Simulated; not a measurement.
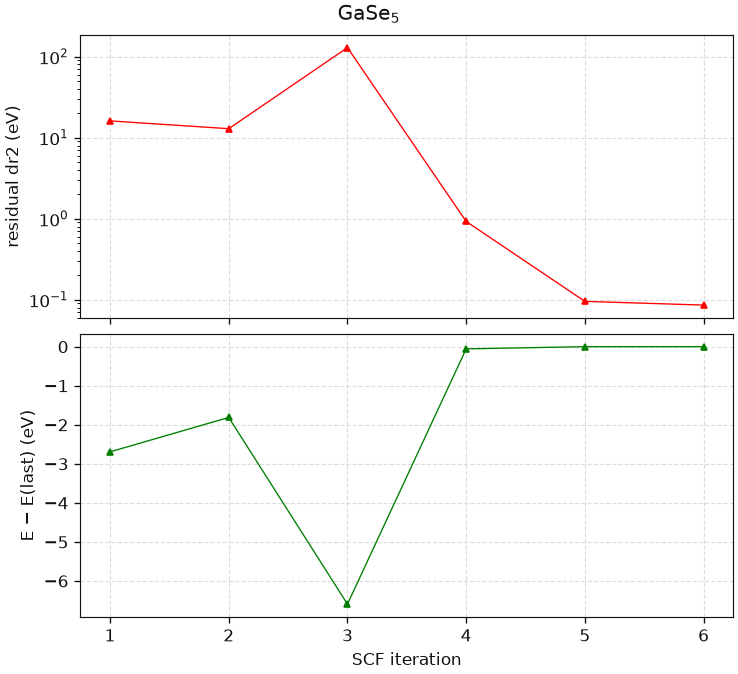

The plot shows the SCF iterations of a calculation: density residual dr2, Harris–Foulkes energy less its last value.

GaSe₅ (6 atoms in the cell), run with an electronic-structure code.

```
crystal:
  lattice:
    - [4.8064807909, 0.0, 0.0]
    - [-2.4032403955, 4.1625344677, 0.0]
    - [0.0, 0.0, 12.3541148834]
  atoms:
    - { symbol: Ga, position: [0.0, 0.0, 0.0] }
    - { symbol: Se, position: [0.3333333333, 0.6666666667, 0.5] }
    - { symbol: Se, position: [0.6666666667, 0.3333333333, 0.5] }
    - { symbol: Se, position: [0.0, 0.0, 0.5] }
    - { symbol: Se, position: [0.0, 0.0, 0.8219191676] }
    - { symbol: Se, position: [0.0, 0.0, 0.1780808324] }
basis:
  ecutwfc: 420
kpoints:
  mp_grid: { grid: [12, 12, 4] }
hamiltonian:
  xc: pbe
  pseudopotentials: { kind: paw_fr }
scf:
  occupations: { method: gaussian, width: 0.1 }
output:
  forces: true
  eigenvalues: true
  stress: true
magnetization:
  noncollinear: true
  spin_orbit: true
```

Command:
```bash
dft run input.yaml --threads 1 --pin off --max-ram 2560MiB --backend cpu --events-out ev --progress --plain --runs-dir out
```

How did this run end?

It was still iterating, at step 6, when the time limit ended it. The residual first shoots up to about 130 at step 3. It is still falling at the last step (down to 0.09).

What is the residual at the start and at the end?

It starts near 16 and ends near 0.09 eV.

Timing: the run behind this (6 atoms in its input) was stopped at its time limit after 3.1 min of wall time on one thread of Arm Neoverse V2, with a peak memory of 1.9 GiB. The host was shared with other jobs. The program was a development build.
